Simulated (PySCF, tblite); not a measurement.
# C2H6BFO2: Lewis adducts, part 3 of 4

tblite 0.8.0 and PySCF 2.14.0. Atoms count from 0. The steps go on from the part before.

## Step 18: Geometry optimisation at PBE0-D3(BJ)/ma-def2-SVP

This step treats C2H6BF2O2−, `CO[B-](F)(F)OC`.

Job settings and geometry (Å):

```
{"job": {"xc": "PBE0", "basis": "ma-def2-SVP", "d3": "d3bj", "grid": 1, "kind": "geom"}, "charge": -1, "multiplicity": 1}
C     -2.075923     0.107839     0.533079
O     -1.451608     0.726984    -0.540691
B     -0.003809     0.805562    -0.471827
F      0.456430     1.425292    -1.649076
O      0.594092    -0.526187    -0.294628
C      1.981019    -0.567505    -0.299587
H     -1.858115     0.623824     1.480230
H     -3.158176     0.135472     0.355382
H     -1.754040    -0.937509     0.637177
H      2.392989    -0.241123    -1.266104
H      2.408846     0.079102     0.480584
H      2.292252    -1.603376    -0.112768
F      0.414183     1.656556     0.603844
```

What it wrote:

```text
step   0  E = -454.25190240  max force = 0.014437
step   1  E = -454.25320872  max force = 0.002401
step   2  E = -454.25329497  max force = 0.000978
step   3  E = -454.25326540  max force = 0.001580
step   4  E = -454.25330649  max force = 0.000408
optimisation converged
```

Run time: 40 s. Hardware: 1 thread of Arm Neoverse V1, shared host; peak memory 0.6 GiB.

The steps of the relaxation:

```tsv
step	energy from step 0 (eV)	largest force component (eV/Å)
0	0.0000	0.7424
1	-0.0355	0.1235
2	-0.0379	0.0503
3	-0.0371	0.0812
4	-0.0382	0.0210
```

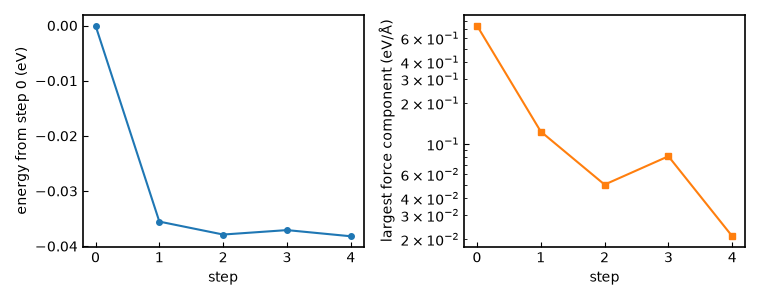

Energy and largest force along the relaxation.

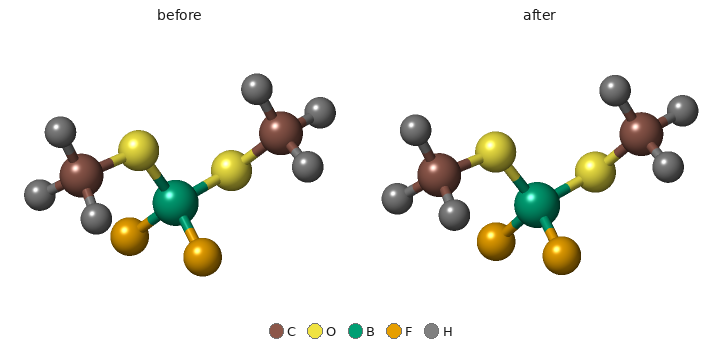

The geometry before (left) and after (right).

Close pairs (by a distance rule), those that changed most:

```tsv
bond	before (Å)	after (Å)	change (Å)
B2–O4	1.471	1.458	-0.013
C5–H9	1.100	1.111	+0.011
C0–H8	1.099	1.110	+0.011
C0–H6	1.100	1.111	+0.011
C0–H7	1.097	1.108	+0.010
C5–H11	1.098	1.108	+0.010
B2–F3	1.408	1.418	+0.010
C5–H10	1.100	1.110	+0.010
```

The end geometry stands in the next job.

```tsv
at the end point	value
point group (found at 0.08 Å tolerance)	C1
rotational constants (GHz, main isotopes)	3.532, 2.128, 1.848
```

## Step 19: Single point (C2H6BF2O2−): wB97X-D3(BJ)/ma-def2-SVP

Geometry: PBE0-D3(BJ)/ma-def2-SVP.

Job settings and geometry (Å):

```
{"job": {"kind": "sp", "xc": "wB97X", "basis": "ma-def2-SVP", "d3": "d3bj", "grid": 2}, "charge": -1, "multiplicity": 1}
C     -2.019867     0.083306     0.636363
O     -1.470192     0.745746    -0.441177
B     -0.030307     0.850079    -0.472380
F      0.348930     1.561917    -1.638537
O      0.563050    -0.481396    -0.451385
C      1.939222    -0.559344    -0.428425
H     -1.794463     0.580655     1.603849
H     -3.121670     0.054240     0.527881
H     -1.660764    -0.963414     0.718432
H      2.406031    -0.171429    -1.359259
H      2.382945     0.007999     0.416137
H      2.249646    -1.617422    -0.320192
F      0.453232     1.596349     0.662059
```

What it wrote:

```text
coarse grid: 11328 points
cycle   1  E = -454.5548278107  dE =  7.235e-01  |g| = 1.004e+00  |ddm| = 3.791e+00
cycle   2  E = -454.5793122560  dE = -2.448e-02  |g| = 1.027e+00  |ddm| = 3.114e+00
cycle   3  E = -454.7534837835  dE = -1.742e-01  |g| = 4.228e-02  |ddm| = 1.335e+00
cycle   4  E = -454.7539241207  dE = -4.403e-04  |g| = 2.578e-02  |ddm| = 1.256e-01
cycle   5  E = -454.7540340971  dE = -1.100e-04  |g| = 9.181e-03  |ddm| = 3.993e-02
cycle   6  E = -454.7540492958  dE = -1.520e-05  |g| = 1.016e-03  |ddm| = 1.379e-02
cycle   7  E = -454.7540495891  dE = -2.933e-07  |g| = 2.927e-04  |ddm| = 6.616e-03
final grid: 111480 points
cycle   8  E = -454.8294709987  dE = -3.788e-05  |g| = 8.939e-03  |ddm| = 4.379e-02
cycle   9  E = -454.8294690324  dE =  1.966e-06  |g| = 9.846e-03  |ddm| = 1.374e-02
cycle  10  E = -454.8294844487  dE = -1.542e-05  |g| = 3.204e-04  |ddm| = 7.975e-03
cycle  11  E = -454.8294844786  dE = -2.985e-08  |g| = 1.743e-04  |ddm| = 1.202e-03
cycle  12  E = -454.8294844860  dE = -7.455e-09  |g| = 4.372e-05  |ddm| = 4.481e-04
converged SCF energy = -454.8294844860
```

It took 6.3 s on 1 thread of Arm Neoverse V1, shared host; peak memory 0.82 GiB.

## Step 20: Geometry optimisation with GFN2-xTB

This step treats C₇H₁₁BFNO₂, `COB(F)OC.c1ccncc1`.

Job settings and geometry (Å):

```
{"job": {"kind": "relax", "xc": "GFN2-xTB", "basis": "xTB"}, "charge": 0, "multiplicity": 1}
C     -2.057000     0.070100     0.548200
O     -1.426400     0.719100    -0.540200
B     -0.081900     0.527400    -0.739400
F      0.439800     1.186600    -1.809100
O      0.657600    -0.253300     0.066700
C      2.029700    -0.449600    -0.151600
H     -1.453400     0.071200     1.452700
H     -2.991800     0.635100     0.759000
H     -2.320000    -0.970700     0.292100
H      2.426800     0.190800    -0.939600
H      2.565800    -0.226300     0.786500
H      2.217100    -1.508000    -0.404200
N     -0.004500     2.011500    -0.044500
C      1.116700     2.391600     0.569100
C      1.246100     3.661500     1.180100
C      0.182200     4.541400     1.129700
C     -0.968000     4.151600     0.444900
C     -1.010000     2.858800    -0.127800
H      1.925900     1.671700     0.623800
H      2.191800     3.908600     1.699800
H      0.252200     5.542100     1.571600
H     -1.834400     4.815300     0.357900
H     -1.890900     2.544500    -0.634100
```

What it wrote:

```text
step      E/eV     max force
  0   -1023.89257    6.967
  1   -1025.06216    3.243
  2   -1025.56521    1.853
  3   -1025.77605    1.078
  4   -1025.90194    0.781
  5   -1026.01112    0.948
  6   -1026.07735    0.940
  7   -1026.14126    0.775
  8   -1026.20694    0.512
  9   -1026.25263    0.339
 10   -1026.27688    0.339
 11   -1026.29198    0.263
 12   -1026.30471    0.222
 13   -1026.31606    0.218
 14   -1026.32509    0.244
 15   -1026.33227    0.210
 16   -1026.33872    0.177
 17   -1026.34513    0.196
 18   -1026.35156    0.172
 19   -1026.35726    0.157
 20   -1026.36206    0.168
 21   -1026.36669    0.140
 22   -1026.37130    0.153
 23   -1026.37487    0.125
 24   -1026.37705    0.112
 25   -1026.37862    0.093
 26   -1026.37991    0.073
 27   -1026.38082    0.067
 28   -1026.38142    0.049
 29   -1026.38199    0.044
 30   -1026.38270    0.057
 31   -1026.38345    0.062
 32   -1026.38407    0.054
 33   -1026.38461    0.065
 34   -1026.38529    0.076
 35   -1026.38628    0.095
 36   -1026.38751    0.083
 37   -1026.38871    0.075
 38   -1026.38977    0.082
 39   -1026.39076    0.077
 40   -1026.39168    0.071
 41   -1026.39245    0.054
 42   -1026.39304    0.062
 43   -1026.39353    0.063
 44   -1026.39398    0.048
 45   -1026.39439    0.042
 46   -1026.39480    0.043
 47   -1026.39528    0.064
 48   -1026.39586    0.078
 49   -1026.39649    0.064
 50   -1026.39703    0.048
 51   -1026.39742    0.039
 52   -1026.39769    0.041
 53   -1026.39794    0.036
 54   -1026.39816    0.029
 55   -1026.39832    0.027
 56   -1026.39842    0.019
 57   -1026.39849    0.015
 58   -1026.39853    0.014
 59   -1026.39857    0.017
 60   -1026.39861    0.015
 61   -1026.39866    0.016
 62   -1026.39873    0.017
 63   -1026.39880    0.022
 64   -1026.39890    0.023
 65   -1026.39902    0.025
 66   -1026.39920    0.033
 67   -1026.39943    0.034
 68   -1026.39966    0.033
 69   -1026.39988    0.032
 70   -1026.40012    0.043
 71   -1026.40043    0.045
 72   -1026.40084    0.050
 73   -1026.40137    0.061
 74   -1026.40202    0.062
 75   -1026.40283    0.061
 76   -1026.40381    0.062
 77   -1026.40493    0.072
 78   -1026.40602    0.089
 79   -1026.40567    0.183
 80   -1026.40782    0.113
 81   -1026.40871    0.058
 82   -1026.40994    0.055
 83   -1026.41124    0.075
 84   -1026.41190    0.057
 85   -1026.41257    0.055
 86   -1026.41365    0.051
 87   -1026.41433    0.057
 88   -1026.41547    0.063
 89   -1026.41570    0.103
 90   -1026.41689    0.069
 91   -1026.41758    0.059
 92   -1026.41887    0.043
 93   -1026.41930    0.045
 94   -1026.41989    0.045
 95   -1026.42038    0.045
 96   -1026.42079    0.041
 97   -1026.42107    0.045
 98   -1026.42134    0.038
 99   -1026.42162    0.031
100   -1026.42191    0.025
101   -1026.42206    0.029
102   -1026.42232    0.034
103   -1026.42256    0.038
104   -1026.42286    0.041
105   -1026.42314    0.042
106   -1026.42348    0.038
107   -1026.42395    0.046
108   -1026.42465    0.059
109   -1026.42554    0.069
110   -1026.42470    0.196
111   -1026.42696    0.057
112   -1026.42738    0.046
113   -1026.42801    0.036
114   -1026.42821    0.032
115   -1026.42850    0.026
116   -1026.42859    0.020
117   -1026.42868    0.019
118   -1026.42876    0.019
119   -1026.42884    0.020
120   -1026.42892    0.021
121   -1026.42899    0.022
122   -1026.42907    0.022
123   -1026.42916    0.023
124   -1026.42930    0.033
125   -1026.42947    0.031
126   -1026.42966    0.028
127   -1026.42987    0.038
128   -1026.43007    0.038
129   -1026.43029    0.034
130   -1026.43053    0.028
131   -1026.43071    0.033
132   -1026.43084    0.035
133   -1026.43105    0.029
134   -1026.43125    0.029
135   -1026.43140    0.028
136   -1026.43150    0.027
137   -1026.43161    0.031
138   -1026.43172    0.029
139   -1026.43182    0.024
140   -1026.43189    0.020
141   -1026.43193    0.019
142   -1026.43197    0.019
143   -1026.43202    0.017
144   -1026.43206    0.014
145   -1026.43209    0.013
146   -1026.43212    0.016
147   -1026.43217    0.016
148   -1026.43224    0.024
149   -1026.43234    0.025
150   -1026.43247    0.023
151   -1026.43264    0.025
152   -1026.43286    0.029
153   -1026.43308    0.038
154   -1026.43320    0.040
155   -1026.43329    0.049
156   -1026.43344    0.017
157   -1026.43351    0.015
158   -1026.43358    0.015
159   -1026.43363    0.013
160   -1026.43370    0.015
161   -1026.43376    0.016
162   -1026.43381    0.019
163   -1026.43387    0.016
164   -1026.43396    0.021
165   -1026.43409    0.026
166   -1026.43422    0.025
167   -1026.43433    0.018
168   -1026.43443    0.025
169   -1026.43455    0.022
170   -1026.43473    0.017
171   -1026.43482    0.021
172   -1026.43487    0.016
173   -1026.43493    0.024
174   -1026.43499    0.020
175   -1026.43515    0.020
176   -1026.43521    0.021
177   -1026.43534    0.028
178   -1026.43545    0.031
179   -1026.43566    0.041
180   -1026.43596    0.051
181   -1026.43651    0.069
182   -1026.43738    0.083
183   -1026.43869    0.081
184   -1026.43978    0.097
185   -1026.44084    0.076
186   -1026.44166    0.065
187   -1026.44243    0.060
188   -1026.44299    0.047
189   -1026.44329    0.089
190   -1026.44371    0.050
191   -1026.44401    0.044
192   -1026.44428    0.041
193   -1026.44454    0.039
194   -1026.44477    0.034
195   -1026.44502    0.036
196   -1026.44528    0.034
197   -1026.44558    0.039
198   -1026.44599    0.050
199   -1026.44669    0.053
200   -1026.44798    0.075
201   -1026.44963    0.107
202   -1026.45085    0.132
203   -1026.45177    0.140
204   -1026.45301    0.090
205   -1026.45417    0.096
206   -1026.45564    0.070
207   -1026.45707    0.089
208   -1026.45843    0.065
209   -1026.45951    0.100
210   -1026.46017    0.104
211   -1026.46070    0.077
212   -1026.46141    0.062
213   -1026.46158    0.112
214   -1026.46249    0.057
215   -1026.46292    0.051
216   -1026.46387    0.070
217   -1026.46439    0.067
218   -1026.46514    0.061
219   -1026.46577    0.086
220   -1026.46643    0.076
221   -1026.46731    0.053
222   -1026.46807    0.047
223   -1026.46851    0.043
224   -1026.46882    0.043
225   -1026.46912    0.032
226   -1026.46934    0.038
227   -1026.46956    0.032
228   -1026.46970    0.023
229   -1026.46980    0.029
230   -1026.46989    0.024
231   -1026.46999    0.026
232   -1026.47009    0.022
233   -1026.47016    0.018
234   -1026.47021    0.024
235   -1026.47026    0.020
236   -1026.47032    0.018
237   -1026.47039    0.022
238   -1026.47050    0.028
239   -1026.47066    0.037
240   -1026.47086    0.035
241   -1026.47107    0.039
242   -1026.47124    0.025
243   -1026.47134    0.021
244   -1026.47142    0.024
245   -1026.47148    0.017
246   -1026.47155    0.014
247   -1026.47158    0.028
248   -1026.47164    0.020
249   -1026.47170    0.013
250   -1026.47181    0.022
251   -1026.47191    0.026
252   -1026.47202    0.027
253   -1026.47214    0.023
254   -1026.47228    0.026
255   -1026.47246    0.030
256   -1026.47271    0.031
257   -1026.47302    0.036
258   -1026.47333    0.039
259   -1026.47365    0.036
260   -1026.47411    0.050
261   -1026.47465    0.049
262   -1026.47507    0.037
263   -1026.47524    0.045
264   -1026.47543    0.030
265   -1026.47554    0.022
266   -1026.47568    0.020
267   -1026.47579    0.020
268   -1026.47586    0.019
269   -1026.47592    0.016
270   -1026.47597    0.018
271   -1026.47601    0.022
272   -1026.47606    0.011
273   -1026.47610    0.008
```

Relaxation path: (not every step is listed)

```tsv
step	energy from step 0 (eV)	largest force (eV/Å)
0	0.0000	6.9670
1	-1.1696	3.2433
2	-1.6726	1.8527
3	-1.8835	1.0783
4	-2.0094	0.7812
5	-2.1185	0.9481
6	-2.1848	0.9396
7	-2.2487	0.7747
8	-2.3144	0.5120
34	-2.4927	0.0761
60	-2.5060	0.0153
86	-2.5211	0.0515
112	-2.5348	0.0456
138	-2.5392	0.0290
164	-2.5414	0.0214
190	-2.5511	0.0497
216	-2.5713	0.0699
242	-2.5787	0.0255
268	-2.5833	0.0187
269	-2.5834	0.0158
270	-2.5834	0.0181
271	-2.5834	0.0223
272	-2.5835	0.0106
273	-2.5835	0.0078
```

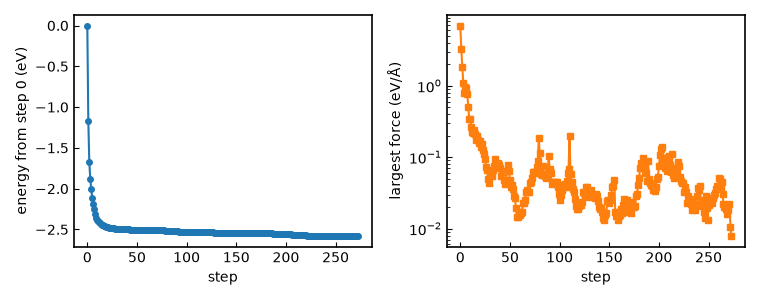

Energy and largest force along the relaxation.

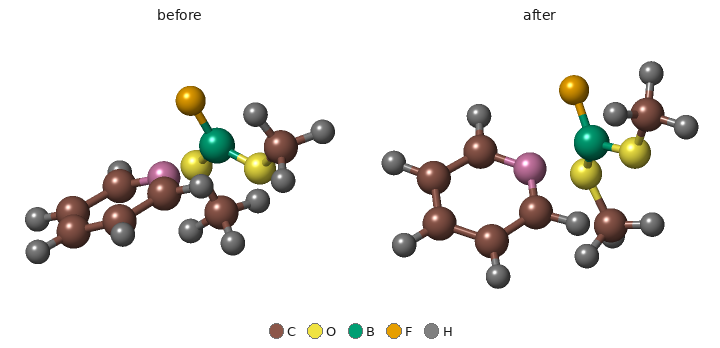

Before and after, at one scale.

Close pairs (by a distance rule), those that changed most:

```tsv
bond	before (Å)	after (Å)	change (Å)
B2–N12	1.641	1.934	+0.293
B2–O4	1.344	1.386	+0.042
C13–C14	1.415	1.385	-0.030
C16–C17	1.415	1.385	-0.029
C14–H19	1.107	1.079	-0.028
C0–H7	1.112	1.091	-0.022
C16–H21	1.095	1.078	-0.016
C17–H22	1.064	1.080	+0.016
```

The final coordinates are the input of the step that follows.

## Step 21: Harmonic vibrations with GFN2-xTB

Job settings and geometry (Å):

```
{"job": {"kind": "ir", "xc": "GFN2-xTB", "basis": "xTB"}, "charge": 0, "multiplicity": 1}
C     -1.802959    -0.201250     1.168781
O     -1.601938     0.301218    -0.126837
B     -0.324023     0.426282    -0.637809
F     -0.302755     0.687016    -1.977039
O      0.708129    -0.322526    -0.094570
C      1.937169    -0.409138    -0.774687
H     -1.609442     0.576694     1.917524
H     -2.845548    -0.514597     1.238182
H     -1.145693    -1.050569     1.367645
H      2.460061     0.553318    -0.753738
H      2.537230    -1.163310    -0.264347
H      1.789615    -0.699699    -1.817386
N      0.113274     2.213097    -0.041567
C      0.651255     2.376124     1.155214
C      0.688332     3.610502     1.782298
C      0.140790     4.702173     1.125180
C     -0.419355     4.517301    -0.129797
C     -0.414571     3.244745    -0.677220
H      1.061227     1.482975     1.606386
H      1.134872     3.712872     2.758862
H      0.150385     5.680005     1.583942
H     -0.853073     5.342404    -0.672159
H     -0.839599     3.025609    -1.645275
```

What it wrote:

```text
mode    cm-1     km/mol
  1      34.8      1.37
  2      39.7      0.43
  3      78.3      3.38
  4      83.9      2.84
  5      94.2      1.57
  6     107.9     56.63
  7     125.7      0.40
  8     129.2      2.08
  9     168.0      4.99
 10     240.2      1.39
 11     255.2      1.82
 12     268.4      3.34
 13     343.5      0.07
 14     398.9     24.42
 15     432.2     40.74
 16     492.1    425.32
 17     514.3    101.91
 18     596.2     10.63
 19     615.1      0.36
 20     683.2     21.75
 21     706.6     90.77
 22     737.4     15.94
 23     896.2      0.00
 24     920.0      0.06
 25     932.6      0.06
 26     939.2      0.00
 27     987.8     19.53
 28    1033.6     73.97
 29    1075.8     67.44
 30    1084.1     10.81
 31    1101.1     23.11
 32    1103.7     17.34
 33    1134.9     30.40
 34    1136.9      3.75
 35    1139.8    148.55
 36    1150.9     60.49
 37    1164.5      0.02
 38    1171.7    156.89
 39    1185.5    505.27
 40    1200.8     46.30
 41    1268.4      0.29
 42    1300.4      8.60
 43    1402.1      3.36
 44    1410.3      3.77
 45    1418.6      9.81
 46    1441.0      3.92
 47    1472.0      0.20
 48    1472.4      4.45
 49    1488.3      1.96
 50    1490.0      2.70
 51    1578.4      7.68
 52    1584.1     38.03
 53    2891.8     60.33
 54    2913.1     56.74
 55    2958.0     24.05
 56    2958.8     41.32
 57    2979.0     32.39
 58    2983.5     35.93
 59    3075.6      1.63
 60    3082.8     11.62
 61    3096.1      1.79
 62    3102.6     22.57
 63    3106.8     16.77
ZPE 460.432  H(298)-E 498.722  G(298)-E 356.991 kJ/mol  S 475.37 J/(mol K)
```

Which atoms move in the most intense modes:

```tsv
cm⁻¹	km/mol	atoms
492	425.3	B2 48 %, O1 21 %, O4 11 %
514	101.9	O1 28 %, F3 19 %, B2 18 %, O4 14 %
707	90.8	O4 30 %, F3 25 %, O1 17 %
1034	74.0	B2 32 %, C5 17 %, C0 16 %, O1 13 %
1076	67.4	B2 30 %, C0 14 %, O1 10 %
1140	148.6	O4 26 %, C5 20 %, B2 15 %
1172	156.9	B2 20 %, H10 15 %, O4 12 %, H7 10 %
1186	505.3	B2 38 %, O1 28 %
```

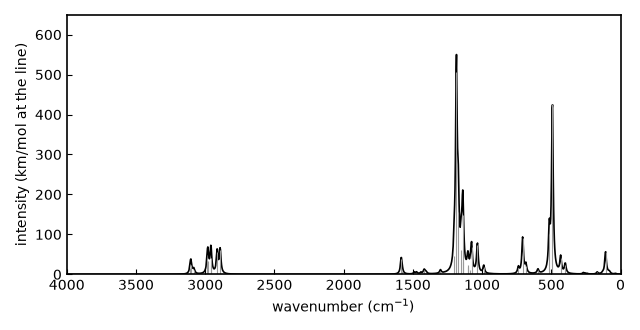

The infrared spectrum from these modes, unscaled. Lines are broadened to a width of 14 cm⁻¹ (Lorentzian).

## Step 22: Relaxing the molecule at PBE0-D3(BJ)/ma-def2-SVP

This step treats C₇H₁₁BFNO₂, `COB(F)OC.c1ccncc1`.

The job, as its differences from that of step 21:

```diff
@@ -1,2 +1,2 @@
-{"job": {"kind": "ir", "xc": "GFN2-xTB", "basis": "xTB"}, "charge": 0, "multiplicity": 1}
+{"job": {"xc": "PBE0", "basis": "ma-def2-SVP", "d3": "d3bj", "grid": 1, "kind": "geom"}, "charge": 0, "multiplicity": 1}
 C     -1.802959    -0.201250     1.168781
```

What it wrote:

```text
step   0  E = -602.31984624  max force = 0.014276
step   1  E = -602.32178331  max force = 0.026761
step   2  E = -602.32244135  max force = 0.009068
step   3  E = -602.32387363  max force = 0.009191
step   4  E = -602.32477475  max force = 0.003340
step   5  E = -602.32483632  max force = 0.003400
step   6  E = -602.32493363  max force = 0.000824
step   7  E = -602.32494132  max force = 0.000392
optimisation converged
```

Wall time 6.3 min (1 thread of Arm Neoverse V1, shared host); peak memory 1.6 GiB.

The steps of the relaxation:

```tsv
step	energy from step 0 (eV)	largest force component (eV/Å)
0	0.0000	0.7341
1	-0.0527	1.3761
2	-0.0706	0.4663
3	-0.1096	0.4726
4	-0.1341	0.1717
5	-0.1358	0.1748
6	-0.1384	0.0424
7	-0.1386	0.0202
```

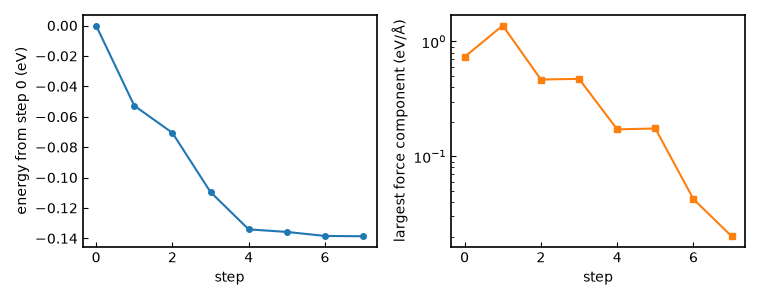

Energy and force, step by step.

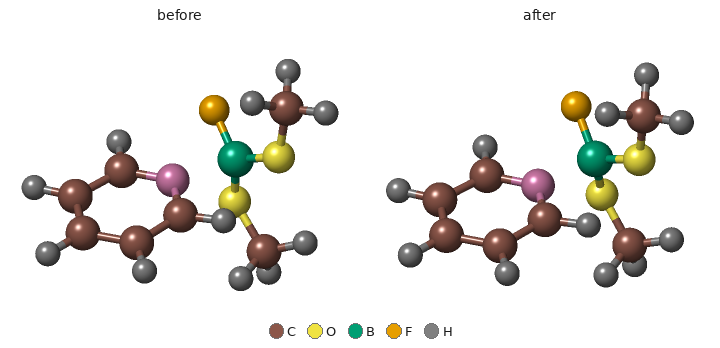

The geometry before (left) and after (right).

Distances of close pairs at the start and the end, largest changes first:

```tsv
bond	before (Å)	after (Å)	change (Å)
B2–N12	1.934	1.726	-0.208
B2–O4	1.386	1.413	+0.027
B2–F3	1.365	1.389	+0.025
O1–B2	1.382	1.407	+0.025
N12–C17	1.322	1.336	+0.015
C5–H9	1.096	1.109	+0.014
C0–H6	1.097	1.110	+0.014
C0–O1	1.404	1.391	-0.013
```

The next job starts from the end point, and lists it.

```tsv
at the end point	value
point group (found at 0.08 Å tolerance)	C1
rotational constants (GHz, main isotopes)	1.433, 0.676, 0.651
dipole moment (D)	6.94
```

## Step 23: Single point (C7H11BFNO2, CO[B-](F)(OC)[n+]1ccccc1): wB97X-D3(BJ)/ma-def2-SVP

Geometry: PBE0-D3(BJ)/ma-def2-SVP.

Job settings and geometry (Å):

```
{"job": {"kind": "sp", "xc": "wB97X", "basis": "ma-def2-SVP", "d3": "d3bj", "grid": 2}, "charge": 0, "multiplicity": 1}
C     -1.797798    -0.313568     0.962683
O     -1.516067     0.167335    -0.311826
B     -0.199882     0.534969    -0.644971
F     -0.054340     0.752129    -2.009334
O      0.818995    -0.227290    -0.029727
C      2.109653    -0.185310    -0.557825
H     -1.675106     0.466972     1.743012
H     -2.847821    -0.643986     0.992243
H     -1.151625    -1.165655     1.236488
H      2.560937     0.825479    -0.488584
H      2.747170    -0.879726     0.011170
H      2.131175    -0.482066    -1.620197
N     -0.023246     2.130283    -0.010780
C      0.551395     2.321359     1.178767
C      0.601380     3.578700     1.769459
C      0.037993     4.657486     1.092934
C     -0.560055     4.442042    -0.148198
C     -0.572309     3.155411    -0.669162
H      0.974438     1.424091     1.636512
H      1.079155     3.702461     2.742345
H      0.064604     5.659250     1.528457
H     -1.011657     5.260164    -0.711305
H     -1.020276     2.907592    -1.633441
```

What it wrote:

```text
coarse grid: 19832 points
cycle   1  E = -602.9152135950  dE =  2.338e+00  |g| = 9.480e-01  |ddm| = 7.545e+00
cycle   2  E = -602.9436999003  dE = -2.849e-02  |g| = 9.655e-01  |ddm| = 3.987e+00
cycle   3  E = -603.1042561671  dE = -1.606e-01  |g| = 6.127e-02  |ddm| = 1.694e+00
cycle   4  E = -603.1050944353  dE = -8.383e-04  |g| = 3.376e-02  |ddm| = 2.776e-01
cycle   5  E = -603.1053206307  dE = -2.262e-04  |g| = 1.137e-02  |ddm| = 7.999e-02
cycle   6  E = -603.1053473031  dE = -2.667e-05  |g| = 2.048e-03  |ddm| = 2.876e-02
cycle   7  E = -603.1053486151  dE = -1.312e-06  |g| = 8.553e-04  |ddm| = 7.769e-03
final grid: 193768 points
cycle   8  E = -603.1914016873  dE = -4.126e-05  |g| = 8.842e-03  |ddm| = 1.029e-01
cycle   9  E = -603.1914004442  dE =  1.243e-06  |g| = 9.576e-03  |ddm| = 2.296e-02
cycle  10  E = -603.1914152161  dE = -1.477e-05  |g| = 3.841e-04  |ddm| = 1.110e-02
cycle  11  E = -603.1914152606  dE = -4.451e-08  |g| = 1.965e-04  |ddm| = 2.154e-03
cycle  12  E = -603.1914152713  dE = -1.075e-08  |g| = 6.678e-05  |ddm| = 8.134e-04
cycle  13  E = -603.1914152725  dE = -1.115e-09  |g| = 1.983e-05  |ddm| = 2.363e-04
converged SCF energy = -603.1914152725
```

It took 38 s on 1 thread of Arm Neoverse V1, shared host; peak memory 1.4 GiB.

(Continued in part 4 of 4.)
